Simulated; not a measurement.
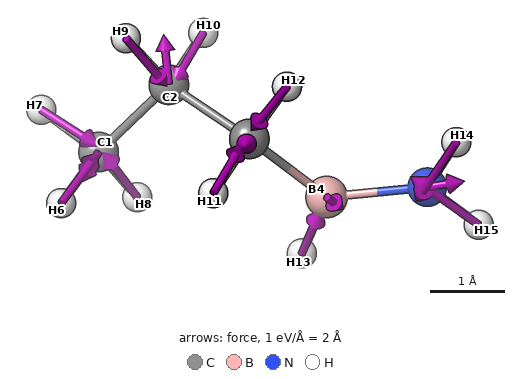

Starting geometry of C3H10BN with the computed forces as purple arrows. Style: ball-and-stick. Shown from a free direction.

The start comes from PBE-D4/def2-SVP.

These are results of RKS PBE0-D4/def2-TZVP, not measurements. Set-up: force threshold 0.005 eV/Å; at most 150 steps.

**Is this structure relaxed? If not, where do the atoms go?**

It isn't relaxed: the largest force vector, on an H atom, is 0.69 eV/Å. The final displacements have little in common with the starting forces (cosine between the two patterns 0.19). Over 13 geometry steps the energy falls by 5.62 kJ/mol. Largest force component: 0.59 eV/Å at the start, 0.0028 eV/Å at the end. The largest move after the best rigid fit is that of an H atom, 0.23 Å. Largest moves by element: H 0.23 Å, B 0.08 Å, N 0.05 Å, C 0.05 Å. Some distances before and after: B–H 1.223 → 1.202 Å, C–H 1.109 → 1.093 Å, H–N 1.022 → 1.007 Å, C–C 1.545 → 1.533 Å.

Timing: the PBE0-D4/def2-TZVP relaxation behind this (15 atoms in its input) took 37 s (wall time) on 4 threads of Arm Neoverse V2. Launch command: `dft run in.yaml --threads 4 --pin off --events-out ev --progress --plain --max-ram 10444MiB`. The host was shared with other jobs. The program was a development build.
